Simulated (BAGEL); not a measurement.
# GaH2O (SMILES [O][GaH2]) at NEVPT2(11,10)/6-31G(d) (density fitting with cc-pvqz-jkfit, spherical functions)

Aim: the energy change on altering one bond length of GaH2O at NEVPT2(11,10)/6-31G* (density fitting with cc-pvqz-jkfit, spherical functions), from 2 runs. 

Program for the calculation: BAGEL 1.2.2.

9 further runs of the same task are left out: 3 that didn't finish, 6 set aside as unsound or not needed.

**1. The system as given**

The species is GaH2O (4 atoms), meant as a doublet with charge 0. As SMILES, `[O][GaH2]`. The coordinates come from a PBE0-D4/def2-TZVP relaxation.

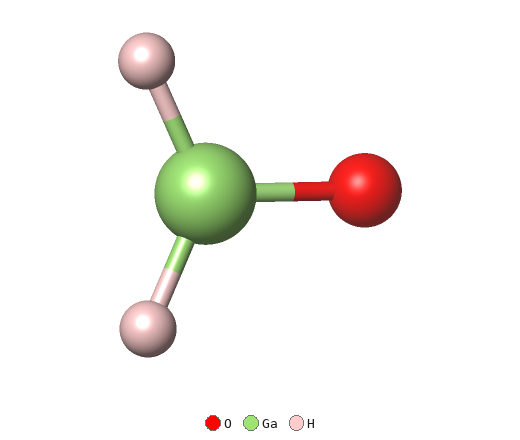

Viewed from a chosen angle; oxygen red, gallium green, hydrogen pink.

**2. The energy at NEVPT2(11,10)/6-31G(d) (density fitting with cc-pvqz-jkfit, spherical functions)**

File input.json:

```json
{ "bagel": [

{
  "title": "molecule",
  "basis": "6-31gs.json",
  "df_basis": "cc-pvqz-jkfit",
  "angstrom": true,
  "geometry": [
    { "atom": "O", "xyz": [      -0.885700,      -0.494600,       1.322100 ] },
    { "atom": "Ga", "xyz": [       0.078800,       0.019500,      -0.100900 ] },
    { "atom": "H", "xyz": [      -0.675200,      -0.040800,      -1.460300 ] },
    { "atom": "H", "xyz": [       1.537600,       0.455600,       0.218700 ] }
  ]
},

{ "title": "hf", "charge": 1 },

{ "title": "casscf", "nstate": 1, "nact": 10, "nclosed": 15, "nspin": 1, "maxiter": 200, "natocc": true },

{ "title": "nevpt2", "nstate": 1, "nact": 10, "nclosed": 15, "nspin": 1, "maxiter": 200, "natocc": true, "ncore": 10 }

]}
```

The basis set 6-31G* is read from a file made from the Basis Set Exchange's data (not shown).

The run is started by

```sh
$ BAGEL_NUM_THREADS=1 BAGEL input.json > input.out
```

Standard output:

```text
* using 1 threads per process

  ===============================================================
  ===============================================================

  *** Geometry ***

  { "atom" : "O", "xyz" : [     -1.673730,     -0.934659,      2.498407 ] },
  { "atom" : "Ga", "xyz" : [      0.148910,      0.036850,     -0.190673 ] },
  { "atom" : "H", "xyz" : [     -1.275943,     -0.077101,     -2.759567 ] },
  { "atom" : "H", "xyz" : [      2.905643,      0.860959,      0.413283 ] },

  Number of auxiliary basis functions:      426

  Since a DF basis is specified, we compute 2- and 3-index integrals:
    o Being stored without compression. Storage requirement is 0.009 GB

  Number of basis functions:       50
  Number of electrons      :       41

    * METHOD: MOLECULE                             0.11

  *** RHF ***

  === Nuclear Repulsion ===
    97.4124220570

      * DIIS with orbital gradients will be used.

  === RHF iteration (6-31gs.json) ===
      0      -1997.69388940          0.04747504           0.02
      1      -1994.94280255          0.10736822           0.02
      2      -1998.38073649          0.01272617           0.02
      3      -1998.42601186          0.01285059           0.02
      4      -1998.45339344          0.00923006           0.02
      5      -1998.47419313          0.00348177           0.02
      6      -1998.47732053          0.00030042           0.02
      7      -1998.47735494          0.00007740           0.01
      8      -1998.47735842          0.00002717           0.02
      9      -1998.47735905          0.00000466           0.02
     10      -1998.47735906          0.00000079           0.02
     11      -1998.47735906          0.00000010           0.02
     12      -1998.47735906          0.00000002           0.02
     13      -1998.47735906          0.00000001           0.02
     14      -1998.47735906          0.00000001           0.02
     15      -1998.47735906          0.00000001           0.02
    * SCF iteration converged.

    * Permanent dipole moment:
           (    0.050007,     0.026709,    -0.073821) a.u.

    * METHOD: HF                                   0.33

  ---------------------------
      CASSCF calculation
  ---------------------------

    * nstate   :      1
    * nclosed  :     15
    * nact     :     10
    * nvirt    :     25
  === CASSCF iteration (6-31gs.json) ===

    * Using the second-order algorithm

      0  0     -1998.89306043     2.00e-02      0.76

      1  0     -1998.93868567     1.53e-03      0.98

      2  0     -1998.99926803     5.70e-03      9.51

      3  0     -1999.02102905     1.12e-03      1.19

      4  0     -1999.02536946     5.08e-04      1.04

      5  0     -1999.02745347     3.94e-04      1.07

      6  0     -1999.02782412     2.12e-04      1.14

      7  0     -1999.02785105     1.00e-04      1.15

      8  0     -1999.02785523     4.89e-05      1.22

      9  0     -1999.02785631     2.44e-05      1.08

     10  0     -1999.02785673     1.27e-05      1.08

     11  0     -1999.02785693     7.16e-06      1.10

     12  0     -1999.02785705     4.49e-06      1.05

     13  0     -1999.02785711     3.10e-06      1.13

     14  0     -1999.02785716     2.28e-06      1.12

     15  0     -1999.02785718     1.73e-06      1.16

     16  0     -1999.02785720     1.34e-06      1.13

     17  0     -1999.02785721     1.04e-06      1.12

     18  0     -1999.02785721     8.14e-07      1.20

     19  0     -1999.02785722     6.38e-07      1.10

     20  0     -1999.02785722     5.00e-07      1.10

     21  0     -1999.02785722     3.92e-07      1.08

     22  0     -1999.02785722     3.08e-07      1.05

     23  0     -1999.02785722     2.42e-07      1.13

     24  0     -1999.02785722     1.90e-07      1.05

     25  0     -1999.02785722     1.49e-07      1.05

     26  0     -1999.02785722     1.17e-07      1.04

     27  0     -1999.02785722     9.19e-08      1.06

     28  0     -1999.02785722     7.21e-08      1.09

     29  0     -1999.02785722     5.66e-08      1.07

     30  0     -1999.02785722     4.45e-08      1.09

     31  0     -1999.02785722     3.49e-08      1.06

     32  0     -1999.02785722     2.74e-08      1.03

     33  0     -1999.02785722     2.15e-08      1.07

     34  0     -1999.02785722     1.69e-08      1.01

     35  0     -1999.02785722     1.33e-08      1.00

     36  0     -1999.02785722     1.04e-08      0.99

     37  0     -1999.02785722     8.18e-09      1.00

    * Second-order optimization converged. *

     guess   0:   closed 11111.....           open .....1....

  === FCI iteration ===

      0  0     -1998.93584020     1.86e-03      0.04
      1  0     -1999.01558900     7.17e-04      0.04
      2  0     -1999.02561443     3.05e-04      0.04
      3  0     -1999.02750507     1.28e-04      0.04
      4  0     -1999.02778621     4.66e-05      0.04
      5  0     -1999.02784100     2.02e-05      0.04
      6  0     -1999.02785296     1.22e-05      0.04
      7  0     -1999.02785627     6.22e-06      0.04
      8  0     -1999.02785707     2.62e-06      0.04
      9  0     -1999.02785719     1.20e-06      0.04
     10  0     -1999.02785722     4.81e-07      0.04
     11  0     -1999.02785722     1.82e-07      0.04
     12  0     -1999.02785722     6.16e-08      0.04
     13  0     -1999.02785722     1.98e-08      0.04
     14  0     -1999.02785722     7.62e-09      0.05
     15  0     -1999.02785722     3.60e-09      0.05
     16  0     -1999.02785722     1.70e-09      0.05
     17  0     -1999.02785722     7.41e-10      0.04
     18  0     -1999.02785722     3.06e-10      0.04
     19  0     -1999.02785722     1.18e-10      0.04
    ** throwing out 1 trial vectors **
     20  0 *   -1999.02785722     4.24e-11      0.04

     * ci vector, state   0, <S^2> = 0.7500
       22222a....     0.9740266060
       222.2a.2..     0.0755028842
       2222.a2...     0.0575343774
       22.22a2...     0.0503448245

    * METHOD: CASSCF                              50.29

    * freezing 10 orbitals

  === DF-NEVPT2 calculation ===

    * 3-index integral transformation done
    * assembly done

      NEVPT2 correlation energy:   -0.2917827991      0.07

          (+0)     -0.1659610114
          (+0)'    -0.0041490983
          (+1)     -0.0067287128
          (+1)'    -0.0005756090
          (+2)     -0.0002152902
          (-1)     -0.0053318743
          (-1)'    -0.0582274953
          (-2)     -0.0505937077

      NEVPT2 total energy:       -1999.3196400234

    * METHOD: NEVPT2                              81.24

  ===============================================================
```

It took 2.2 min on 1 thread of Intel Xeon 6975P-C (Granite Rapids), shared host; peak memory 4.6 GiB.

**3. The distorted shape, same level**

File job.json:

```json
{ "bagel" : [

{
  "title" : "molecule",
  "basis" : "6-31gs.json",
  "df_basis" : "cc-pvqz-jkfit",
  "angstrom" : "true",
  "geometry" : [
    { "atom" : "O", "xyz" : [       0.019109,      -0.422239,       2.953396 ] },
    { "atom" : "Ga", "xyz" : [       0.983609,       0.091861,       1.530396 ] },
    { "atom" : "H", "xyz" : [      -0.675200,      -0.040800,      -1.460300 ] },
    { "atom" : "H", "xyz" : [       2.442409,       0.527961,       1.849996 ] }
  ]
},

{
  "title" : "hf",
  "charge" : 1
},

{
  "title" : "casscf",
  "nstate" : 1,
  "nact" : 10,
  "nclosed" : 15,
  "nspin" : 1,
  "maxiter" : 200,
  "natocc" : "true"
},

{
  "title" : "nevpt2",
  "nstate" : 1,
  "nact" : 10,
  "nclosed" : 15,
  "nspin" : 1,
  "maxiter" : 200,
  "natocc" : "true",
  "ncore" : 10
}

]}
```

The basis set 6-31G* is read from a file made from the Basis Set Exchange's data (not shown).

The run is started by

```sh
$ BAGEL_NUM_THREADS=1 BAGEL job.json > job.out
```

Standard output:

```text
* using 1 threads per process

  ===============================================================
  ===============================================================

  *** Geometry ***

  { "atom" : "O", "xyz" : [      0.036111,     -0.797916,      5.581110 ] },
  { "atom" : "Ga", "xyz" : [      1.858752,      0.173592,      2.892029 ] },
  { "atom" : "H", "xyz" : [     -1.275943,     -0.077101,     -2.759567 ] },
  { "atom" : "H", "xyz" : [      4.615484,      0.997702,      3.495986 ] },

  Number of auxiliary basis functions:      426

  Since a DF basis is specified, we compute 2- and 3-index integrals:
    o Being stored without compression. Storage requirement is 0.009 GB

  Number of basis functions:       50
  Number of electrons      :       41

    * METHOD: MOLECULE                             0.11

  *** RHF ***

  === Nuclear Repulsion ===
    91.0351222955

      * DIIS with orbital gradients will be used.

  === RHF iteration (6-31gs.json) ===
      0      -1997.75977656          0.04298444           0.02
      1      -1993.09946101          0.12840549           0.02
      2      -1998.25859156          0.00802583           0.02
      3      -1998.22211237          0.02220437           0.02
      4      -1998.27346852          0.01511350           0.02
      5      -1998.31971575          0.00624690           0.02
      6      -1998.33147127          0.00141556           0.02
      7      -1998.33356058          0.00067003           0.02
      8      -1998.33401905          0.00017509           0.02
      9      -1998.33403863          0.00004834           0.02
     10      -1998.33404002          0.00001866           0.02
     11      -1998.33404036          0.00001477           0.02
     12      -1998.33404055          0.00001367           0.02
     13      -1998.33404113          0.00000748           0.02
     14      -1998.33404132          0.00000370           0.02
     15      -1998.33404135          0.00000171           0.02
     16      -1998.33404136          0.00000035           0.02
     17      -1998.33404136          0.00000010           0.02
     18      -1998.33404136          0.00000006           0.02
     19      -1998.33404136          0.00000003           0.02
     20      -1998.33404136          0.00000002           0.02
     21      -1998.33404136          0.00000001           0.02
     22      -1998.33404136          0.00000001           0.02
     23      -1998.33404136          0.00000000           0.02
    * SCF iteration converged.

    * Permanent dipole moment:
           (    0.439571,    -0.262637,     2.947545) a.u.

    * METHOD: HF                                   0.47

  ---------------------------
      CASSCF calculation
  ---------------------------

    * nstate   :      1
    * nclosed  :     15
    * nact     :     10
    * nvirt    :     25
  === CASSCF iteration (6-31gs.json) ===

    * Using the second-order algorithm

      0  0     -1998.84641683     1.24e-02      2.06

      1  0     -1998.89374609     3.46e-03      1.69

      2  0     -1998.92527261     2.26e-03      1.38

      3  0     -1998.94064766     1.39e-03      1.52

      4  0     -1998.94554886     9.98e-04      1.59

      5  0     -1998.94664440     6.87e-04      1.37

      6  0     -1998.94691750     4.23e-04      1.52

      7  0     -1998.94700756     2.54e-04      1.51

      8  0     -1998.94704054     1.57e-04      1.56

      9  0     -1998.94705333     1.00e-04      1.83

     10  0     -1998.94705855     6.57e-05      1.79

     11  0     -1998.94706075     4.42e-05      1.83

     12  0     -1998.94706172     3.02e-05      1.80

     13  0     -1998.94706216     2.10e-05      1.92

     14  0     -1998.94706236     1.47e-05      1.81

     15  0     -1998.94706245     1.04e-05      1.81

     16  0     -1998.94706250     7.40e-06      1.86

     17  0     -1998.94706252     5.28e-06      1.77

     18  0     -1998.94706253     3.78e-06      1.78

     19  0     -1998.94706253     2.72e-06      1.82

     20  0     -1998.94706254     1.95e-06      1.72

     21  0     -1998.94706254     1.41e-06      1.88

     22  0     -1998.94706254     1.01e-06      1.78

     23  0     -1998.94706254     7.31e-07      1.76

     24  0     -1998.94706254     5.28e-07      1.88

     25  0     -1998.94706254     3.81e-07      1.92

     26  0     -1998.94706254     2.75e-07      2.00

     27  0     -1998.94706254     1.99e-07      1.95

     28  0     -1998.94706254     1.44e-07      1.75

     29  0     -1998.94706254     1.04e-07      1.70

     30  0     -1998.94706254     7.52e-08      1.56

     31  0     -1998.94706254     5.44e-08      1.61

     32  0     -1998.94706254     3.93e-08      1.58

     33  0     -1998.94706254     2.85e-08      1.69

     34  0     -1998.94706254     2.06e-08      1.63

     35  0     -1998.94706254     1.49e-08      1.71

     36  0     -1998.94706254     1.08e-08      1.54

     37  0     -1998.94706254     7.79e-09      1.50

    * Second-order optimization converged. *

     guess   0:   closed 11111.....           open .....1....

  === FCI iteration ===

      0  0     -1998.77168046     2.36e-03      0.05
      1  0     -1998.91152288     1.15e-03      0.05
      2  0     -1998.93793226     5.82e-04      0.05
      3  0     -1998.94532529     2.44e-04      0.06
      4  0     -1998.94675096     1.11e-04      0.05
      5  0     -1998.94700736     4.29e-05      0.06
      6  0     -1998.94704447     2.16e-05      0.05
      7  0     -1998.94705641     1.20e-05      0.06
      8  0     -1998.94706016     7.50e-06      0.05
      9  0     -1998.94706158     5.00e-06      0.05
     10  0     -1998.94706214     2.96e-06      0.06
     11  0     -1998.94706240     1.89e-06      0.05
     12  0     -1998.94706249     1.16e-06      0.05
     13  0     -1998.94706252     6.60e-07      0.05
     14  0     -1998.94706253     3.66e-07      0.05
     15  0     -1998.94706254     2.40e-07      0.05
     16  0     -1998.94706254     1.71e-07      0.05
     17  0     -1998.94706254     9.99e-08      0.05
     18  0     -1998.94706254     5.22e-08      0.05
     19  0     -1998.94706254     2.34e-08      0.05
    ** throwing out 1 trial vectors **
     20  0     -1998.94706254     1.05e-08      0.05
    ** throwing out 1 trial vectors **
     21  0     -1998.94706254     5.11e-09      0.05
    ** throwing out 1 trial vectors **
     22  0     -1998.94706254     2.50e-09      0.06
    ** throwing out 1 trial vectors **
     23  0     -1998.94706254     1.25e-09      0.05
    ** throwing out 1 trial vectors **
     24  0     -1998.94706254     6.61e-10      0.06
    ** throwing out 1 trial vectors **
     25  0     -1998.94706254     3.56e-10      0.05
    ** throwing out 1 trial vectors **
     26  0     -1998.94706254     1.93e-10      0.06
    ** throwing out 1 trial vectors **
     27  0     -1998.94706254     1.04e-10      0.05
    ** throwing out 1 trial vectors **
     28  0 *   -1998.94706254     6.00e-11      0.05

     * ci vector, state   0, <S^2> = 0.7500
       22222a....    -0.9334273032
       2222.a2...    -0.2177626713
       222.2a.2..    -0.0879007656
       222baaba..     0.0727250824
       222abaab..     0.0719836667
       22b2aab.a.    -0.0501734087

    * METHOD: CASSCF                              66.97

    * freezing 10 orbitals

  === DF-NEVPT2 calculation ===

    * 3-index integral transformation done
    * assembly done

      NEVPT2 correlation energy:   -0.2894205997      0.08

          (+0)     -0.1681393620
          (+0)'    -0.0039695392
          (+1)     -0.0049181339
          (+1)'    -0.0006583195
          (+2)     -0.0002015211
          (-1)     -0.0048363825
          (-1)'    -0.0541106298
          (-2)     -0.0525867116

      NEVPT2 total energy:       -1999.2364831394

    * METHOD: NEVPT2                              90.94

  ===============================================================
```

Wall time 2.7 min (1 thread of Intel Xeon 6975P-C (Granite Rapids), shared host); peak memory 4.6 GiB.

**4. Outcome**

Level: NEVPT2(11,10)/6-31G* (density fitting with cc-pvqz-jkfit, spherical functions), 10 core orbitals frozen.

```
                                                          quantity           value
                                         first shape: total energy  -1999.31964 Eh
                                     distorted shape: total energy  -1999.23648 Eh
energy change with the Ga2–H3 bond stretched from 1.556 to 3.423 Å        2.263 eV
```

What this shows: With the Ga2–H3 bond stretched from 1.556 to 3.423 Å the energy rises by 2.26 eV (218 kJ/mol). The first shape isn't relaxed at this level, so the change isn't measured from a minimum.
